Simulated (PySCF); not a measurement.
```xyz
6
charge 0, multiplicity 1
Te    0.1115    0.3488   -0.0251
S    -1.4271   -1.1095   -0.7139
O     0.0868    0.1111    1.9374
O     1.8053   -0.6054   -0.3845
H    -0.3858   -0.7160    2.1275
H     1.5891   -1.5394   -0.5409
```

Computed geometry: PBE0/def2-SVP with core potentials optimisation.

What structure does this define?

It has 6 atoms: 2 hydrogen, 2 oxygen, 1 sulfur and 1 tellurium (H₂O₂STe). This geometry has Cs symmetry. Coordination: 1 Te trigonal pyramidal; 2 O bent.

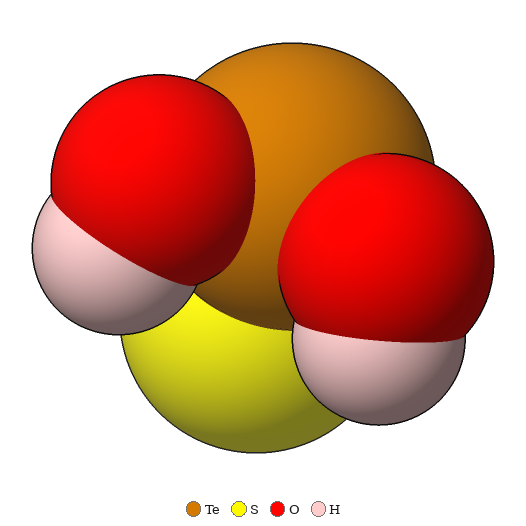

Run time: the calculation behind this (6 atoms in its input) took 31 s (wall time) on 4 threads (processor not recorded).
